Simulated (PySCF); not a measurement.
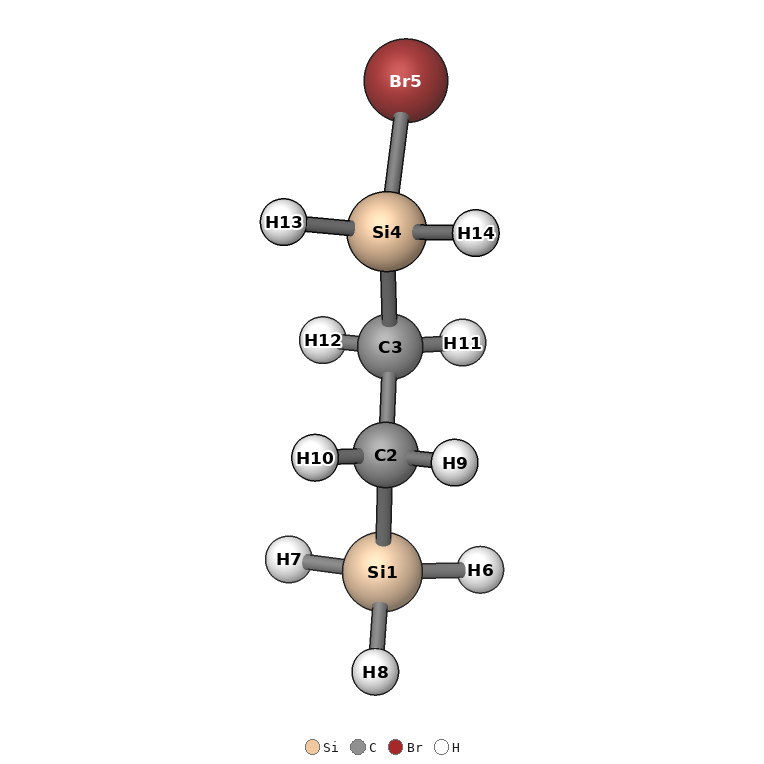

The computed structure is the end point of a GFN2-xTB optimisation. No frequency run is at hand to confirm it as a minimum. Electric field gradients from the ground-state density, B3LYP/pcJ-1 (pcSseg-1 on Br) (PySCF 2.14.0), non-relativistic apart from any core potentials.

Give the largest field-gradient component, the quadrupole coupling constant and the asymmetry for 79Br at Br5 (Q = 313 mb), 2H at H6 (Q = 2.86 mb), 2H at H7 (Q = 2.86 mb).

```json
{"atom": "Br5", "V_zz (a.u.)": "4.548", "e²qQ/h (MHz)": "334.5", "η": "0.03"}
{"atom": "H6", "V_zz (a.u.)": "0.159", "e²qQ/h (MHz)": "0.107", "η": "0.01"}
{"atom": "H7", "V_zz (a.u.)": "0.159", "e²qQ/h (MHz)": "0.107", "η": "0.01"}
```

The geometry is semi-empirical. Around Br, Si such bond lengths and angles can be off by a tenth of an ångström or more and by several degrees, and values that hang on the shape move with them.

Time and hardware: the PySCF run behind this (14 atoms in its input) took 51 s (wall time) on one thread of Intel Xeon 6975P-C, with a peak memory of 1 GiB. The host was shared with other jobs, which can slow a run.
